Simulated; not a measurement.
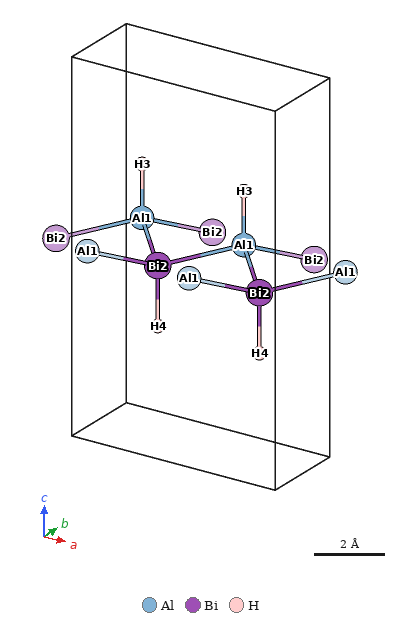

**Figure 1.** The structure (ball-and-stick view of the 2 × 1 repeat of the cell, with the vacuum cut short, seen slightly off an axis; neighbours outside the cell are drawn fainter; atoms are numbered from 1 in the order of the input). An atom can appear more than once, as a periodic image.

## Single-point calculation of AlBiH2

AlBiH2 (slab, 4 atoms in the cell), computed with DFT PBE+D3(BJ), scalar-relativistic, plane waves, PAW, no spin polarisation.

It belongs to a series of runs on one base structure; here: clean surface. Figures and captions count atoms from 1; the log counts them from 0 in places.

The program's output:
```
Engine: dft, aarch64-unknown-linux-gnu
Pseudopotentials: kind: paw
Pseudopotential: Al, paw, valence charge 3, recommended cutoff 420 eV (normal), Al.paw
Pseudopotential: Bi, paw, valence charge 15, recommended cutoff 420 eV (normal), Bi.paw
Pseudopotential: H, paw, valence charge 1, recommended cutoff 420 eV (normal), H.paw
Functional definition: PBE
  parameter kappa = 0.804
  parameter beta = 0.06672455060314922
  exchange = pbe_x(kappa = kappa, mu = beta*pi^2/3)
  correlation = pbe_c(beta = beta)
Crystal: 4 atoms, lattice volume = 383.568 Å³
Basis set: ecut = 600 eV, 12715 PW (Γ), exchange–correlation on 80×80×360 points (8 copies of the dense FFT grid, shifted against one another)
Bands: 14, of which v1, the nominal top of the filled ones, is band 10 counted from 1 (9 counted from 0)
Symmetry: 6 space group operations
Space group: P3m1 (ITA 156), of the structure as read, at distance tolerance 7.3e-5 Å
k-points: 75 of 729 (time reversal used)
Non-local potential: Al, projectors of the file, l = 0: 2, l = 1: 2, l = 2: 1
Non-local potential: Bi, projectors of the file, l = 0: 2, l = 1: 2, l = 2: 2, l = 3: 2
Non-local potential: H, projectors of the file, l = 0: 2, l = 1: 1
PAW form: soft (Blöchl's): semilocal exchange-correlation on the pseudo side does not see the compensation charge
PAW one-centre angular grid: Al, 110 points (default); XC on 64 Gauss nodes
PAW one-centre angular grid: Bi, 590 points (default); XC on 64 Gauss nodes
PAW one-centre angular grid: H, 110 points (default); XC on 64 Gauss nodes
Initial density: read from a saved state, or passed on in memory by an earlier SCF of this step, an earlier step, the calling program or the single point that the run made first
Initial wavefunctions: pseudopotential atomic-orbital guess
Functional: x = pbe(κ = 0.804, μ = 0.2195149727645171), c = pbe(β = 0.06672455060314922)
iter 1 solved again at ethr=2.13e-7 eV; its pass at ethr=3.10e-3 eV (dr2=4.26e-5 eV) is discarded
SCF iter   1: F=—  HF=-12965.119336 eV  |F-HF|=—  |Δ(HF+E_count)|=         —  Δρ=2.41e-5  dr2=3.99e-6  ethr=2.13e-7  p=-0.075 e·Å  D=-3.54e-2 V/Å  ΔV_dip=0.75 eV  dr2_dipole=1.51e-8  V_vac-E_F(+/−)=5.16/4.41 eV  ⟨swp⟩=4.0  Hψ=11639  notcnv=0
efield: sawtooth ramp at fractional position 0.9800 (handed on by an earlier solve), width 0.0400; the density the first Hamiltonian is built on has a dipole p = -0.075 e·Å; the dipole correction subtracts the counter field D = -3.54e-2 V/Å, which shifts the + side's vacuum level by +0.75 eV against the − side's; the planar-averaged density in the ramp window peaks in size at 1.3e-6 e/Å³
preconditioner: auto → Resta (q_TF=auto, 1.668 Å⁻¹)  ε∞=1.5  [insulator: Δε(μ)=1.123 eV  Ē_g=8.200 eV  σ=0.050 eV  W_gap=1.00  n_scr=28 (ndim 8)  ℏωp=6.0 eV  f_vac=0.720  D(μ)=0.00/eV (n_scr^D=0)  ε∞_Penn≈1.5  vacuum switching on, ρ_ref=4.9e-3 e/Å³]
SCF iter   2: F=—  HF=-12965.119328 eV  |F-HF|=—  |Δ(HF+E_count)|=   7.71e-6  Δρ=1.04e-5  dr2=5.81e-7  ethr=2.00e-8  p=-0.075 e·Å  D=-3.54e-2 V/Å  ΔV_dip=0.75 eV  dr2_dipole=7.81e-9  V_vac-E_F(+/−)=5.16/4.41 eV  ⟨swp⟩=2.3  Hψ=1337  notcnv=0
SCF iter   3: F=—  HF=-12965.119328 eV  |F-HF|=—  |Δ(HF+E_count)|=   7.57e-8  Δρ=4.16e-6  dr2=2.42e-7  ethr=5.00e-10  p=-0.075 e·Å  D=-3.54e-2 V/Å  ΔV_dip=0.75 eV  dr2_dipole=4.18e-8  V_vac-E_F(+/−)=5.16/4.41 eV  ⟨swp⟩=20.3  Hψ=11736  notcnv=0
SCF iter   4: F=-12965.119328 eV  HF=-12965.119328 eV  |F-HF|=1.88e-8  |Δ(HF+E_count)|=   2.60e-8  Δρ=2.08e-6  dr2=3.54e-8  ethr=5.00e-10  p=-0.075 e·Å  D=-3.54e-2 V/Å  ΔV_dip=0.75 eV  dr2_dipole=4.72e-9  V_vac-E_F(+/−)=5.16/4.41 eV  ⟨swp⟩=13.5  Hψ=9615  notcnv=0
SCF 1 converged in 4 iterations: F = -12965.119328 eV  dr2 = 3.54e-8
  greatest PAW one-centre occupation: 0.986 electrons in one spin orbital (limit 2), on the Bi atom at site 1 (counted from 0), in its partial waves of l = 2
WARN: The output density's exchange-correlation potential varies sharply where the density is thin. Do not read a vacuum level from v_tot or v_xc, or from such a field of the output density. On a cell that repeats whose density bears no net charge and no dipole along the vacuum's axis use v_es (v_loc + v_h of the components); under efield.dipole_correction with no amplitude use v_es + v_field, which holds any external_charges[].barrier, or the levels of the report's work_function block, which leave it out; under a non-zero efield.amplitude the vacuum is tilted and has no level; on a cell that repeats and bears such a dipole with no correction it is tilted too, and efield.dipole_correction with no amplitude gives each side of its ramp a level where efield: is served; in a cell that repeats whose density bears a net charge (total_charge, or a fill off its count) it is curved and has none; of a slab under crystal.periodic whose density bears no net charge use v_es, which has a level on each side, short of where the two are joined; of another it falls or rises all the way out and has none; of a slab beside external_charges read slab_vacuum_level instead, which it has where they leave it neutral. The grid or the basis barely resolves most such structure, and the values can differ between equally converged runs; as a rule a tighter scf.convergence.dr2_threshold does not remove it. Where the density itself ripples (under the LDA too) a higher basis.ecutwfc lessens it. The files hold the spikes' plane waves up to the density's cutoff. Files: v_tot_of_output_density and the like, and their columns of v_z.tsv (output.write_potential); v_xc_of_output_density and the like, and their columns of v_comp_z.tsv (output.write_potential_components). Measured: with its Gaussian average of σ = 0.25 Å subtracted twice, the exchange-correlation potential is over 0.1 eV at 1059 of the grid points where the equally averaged density (valence and model cores) is under 1e-3 e/Å³, and 0.558 eV at the most among them, at an averaged density of 9.7e-4 e/Å³. The input density's (outcome.potential() and, of a run that writes arrays, v_tot and v_xc) is over 0.1 eV, so measured, at 1075 points of its own thin density, 0.555 eV at the most. See output.write_potential in the manual, Limitations
SCF converged after 4 iterations
Free energy (F): -12965.119328 eV
Harris-Foulkes:  -12965.119328 eV  (|F-HF|=1.88e-8)
Internal energy: -12965.119328 eV  (E = F + TS)
E sigma→0 (E₀):  -12965.119328 eV
Fermi energy:    -2.784085 eV
Dipole field:    D = -0.035367 V/Å  (p = -0.074968 e·Å, saw-weighted, corrected)
Work function:   Φ+ = 5.1632 eV   Φ− = 4.4136 eV
Levels:          The Fermi level and band energies are counted from a zero that moves with the ramp; work functions are not
--- Per-component energies (eV) ---
  E_band       = -327.124945
  E_kinetic    = 350.312577
  E_local      = -7070.943745  (includes V_loc(G=0)·N_el)
  E_nonlocal   = 572.068502
  E_hartree    = 3153.109038
  E_xc         = -205.643745
  E_vxc        = -192.155505  (∫ρ·V_xc dr)
  E_paw        = -11133.023249  (= ΣΔE_a)
  E_vpaw       = -292.517506  (= ΣTr[D̂ρ^β])
  E_aug_tail   = -0.000202  (compensation charges beyond the density's cutoff)
  E_efield     = 0.001326  (sawtooth field / dipole correction)
  E_vefield    = -0.108690  (∫n·V_field dr)
  E_ewald      = 1369.344382
  E_disp       = -0.344212  (pairwise vdW)
  E_smearing   = -0.000000  (= −TS)
  E_closure    = 0.000000  (closes the sum)
  Σ components = -12965.119328   (vs F -12965.119328, Δ=0.00e0)
--- Forces (eV/Å), atoms counted from 1 ---
  atom   1  Al    -0.00000000    -0.00000000     0.00210786
  atom   2  Bi     0.00000000     0.00000000    -0.00012677
  atom   3  H     -0.00000000    -0.00000000    -0.00138196
  atom   4  H     -0.00000000    -0.00000000    -0.00065430
  max |Σ_I F_I| component: 5.52e-5 eV/Å
--- Band table (eV; the first three rows and the last of 75) ---
  k-point 0: bands = ["-25.2755", "-25.1809", "-25.1809", "-25.1392", "-25.1392", "-14.2358", "-7.9231", "-5.4770", "-3.3469", "-3.3469", "-2.2228", "0.1350", "0.7221", "0.7221"]
  k-point 1: bands = ["-25.2755", "-25.1810", "-25.1809", "-25.1392", "-25.1391", "-14.2292", "-7.9215", "-5.4853", "-3.5019", "-3.3673", "-2.0604", "0.1266", "0.7109", "0.7610"]
  k-point 2: bands = ["-25.2752", "-25.1811", "-25.1809", "-25.1393", "-25.1387", "-14.2096", "-7.9174", "-5.5118", "-3.8197", "-3.4256", "-1.7256", "0.1028", "0.6969", "0.8739"]
  k-point 74: bands = ["-25.2691", "-25.1838", "-25.1818", "-25.1356", "-25.1332", "-13.5688", "-8.3036", "-6.3860", "-5.6787", "-5.1053", "0.1386", "0.9877", "1.5626", "2.4003"]
--- Band densities, each state counted as filled ---
  window                                       electrons  max residual (eV)  cut levels
  e_range: [-2.55, -1.75]                       2.211248             3.2e-9           0
  e_range: [-1.75, -1.15]                       0.921811             3.3e-9           0
  e_range: [-1.15, -0.8]                        0.279835             3.2e-9           0
  e_range: [-0.8, 0]                            0.120713             3.5e-9           0
  e_range: [0, 0.8]                             0.019204             1.9e-6           0
  e_range: [0.8, 1.15]                          0.032922             2.4e-6           0
  e_range: [1.15, 1.75]                         0.395062             2.7e-6           0
  e_range: [1.75, 2.35]                         0.806584             3.2e-6           0
```

File band_densities.tsv:
```
# window	n_electrons	max_residual_ev	n_cut_levels
# fermi_ev = -2.784085
# range_zeros_ev = -2.784085
# range_zeros_ev: from where a range's energies are measured, in spin up and in spin down where the run solves two channels
e_range_-2.55_-1.75	2.211248	3.171e-9	0
e_range_-1.75_-1.15	0.921811	3.335e-9	0
e_range_-1.15_-0.8	0.279835	3.233e-9	0
e_range_-0.8_0	0.120713	3.526e-9	0
e_range_0_0.8	0.019204	1.896e-6	0
e_range_0.8_1.15	0.032922	2.394e-6	0
e_range_1.15_1.75	0.395062	2.742e-6	0
e_range_1.75_2.35	0.806584	3.167e-6	0
```

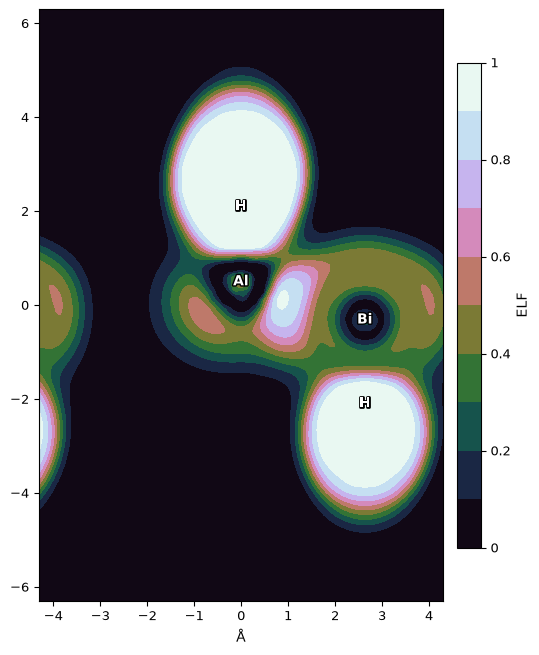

**Figure 2.** ELF on the (110) plane of the calculation cell, a cut from vacuum to vacuum. Atoms in the plane: Al, Bi and H. Al–H (1.59 Å): the ELF is about 1 at the midpoint. Bi–H (1.79 Å): the ELF climbs to about 1 towards the hydrogen, as it does in any bond to H. Al–Bi (2.76 Å): the ELF is about 0.75 at the midpoint. The fields are those of the smooth PAW valence density.

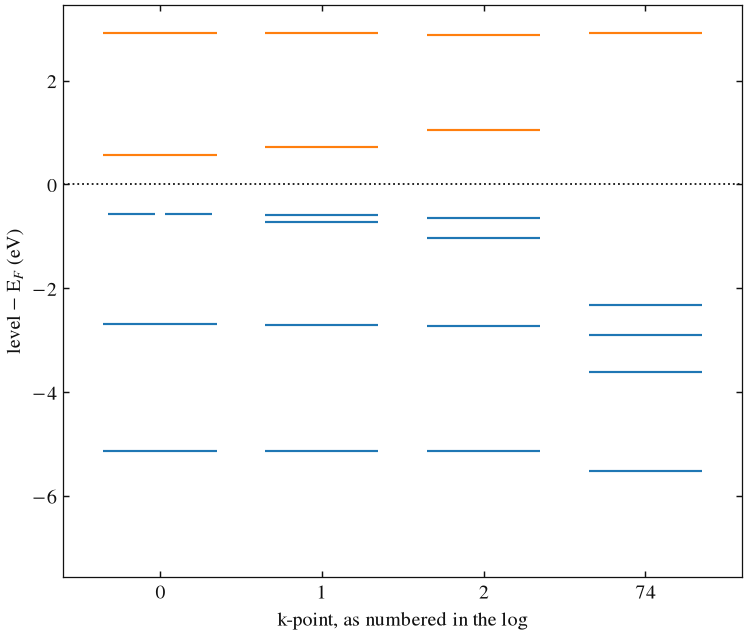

**Figure 3.** Kohn–Sham levels near the Fermi level (dotted) at the few k-points that the log prints; levels within 0.02 eV of each other stand side by side. Among these points the highest filled and lowest empty levels are 1.12 eV apart, which is the gap on the mesh.

This output came from the following input.

The input:
```yaml
crystal:
  lattice:
    - [4.5712148355, 0.0, 0.0]
    - [-2.2856074178, 3.9587881737, 0.0]
    - [0.0, 0.0, 21.1957341119]
  atoms:
    - { symbol: Al, position: [0.3333333333, 0.6666666667, 0.5237308299] }
    - { symbol: Bi, position: [0.6666666667, 0.3333333333, 0.4853519065] }
    - { symbol: H, position: [0.3333333333, 0.6666666667, 0.5989759093] }
    - { symbol: H, position: [0.6666666667, 0.3333333333, 0.4010240907] }
basis:
  ecutwfc: 600.0
  fft_grid_basis: typed
kpoints:
  mp_grid: { grid: [27, 27, 1] }
hamiltonian:
  xc: pbe
  dispersion: d3bj
  pseudopotentials: { kind: paw }
scf:
  occupations: { method: gaussian, width: 0.05 }
output:
  forces: true
  eigenvalues: true
  band_densities:
    - { e_range: [-2.55, -1.75] }
    - { e_range: [-1.75, -1.15] }
    - { e_range: [-1.15, -0.8] }
    - { e_range: [-0.8, 0.0] }
    - { e_range: [0.0, 0.8] }
    - { e_range: [0.8, 1.15] }
    - { e_range: [1.15, 1.75] }
    - { e_range: [1.75, 2.35] }
  band_residual_tolerance: 1.0e-05
  write_potential: true
  elf: true
  write_density: true
  volumetric_format: npy
efield:
  axis: 3
  dipole_correction: true
  ramp_width: 0.04
checkpoint:
  read: start.run
  write: ck
  compress: false
  write_wavefunctions: false
  write_every: 100000
```

Launch command:
```bash
dft run input.yaml --threads 1 --pin off --max-ram 2211MiB --backend cpu --events-out ev --progress --plain --runs-dir out
```

Summary:

```tsv
quantity	value
outcome	converged
electrons treated	20
free energy	−12965.1193 eV
work function, top face	5.16 eV
work function, bottom face	4.41 eV
Fermi energy	−2.784 eV
gap on the k-point mesh	1.12 eV
work function (upper face)	5.16 eV
largest force (length of the vector)	0.002 eV/Å
hardware	1 thread of Arm Neoverse V1, 112 GiB of memory available, shared host
wall time	2.1 min
peak memory	1.1 GiB
```

Notes:

Warnings of the run: the exchange-correlation potential is rough where the density is thin. Spin–orbit coupling is left out, which matters for Bi.
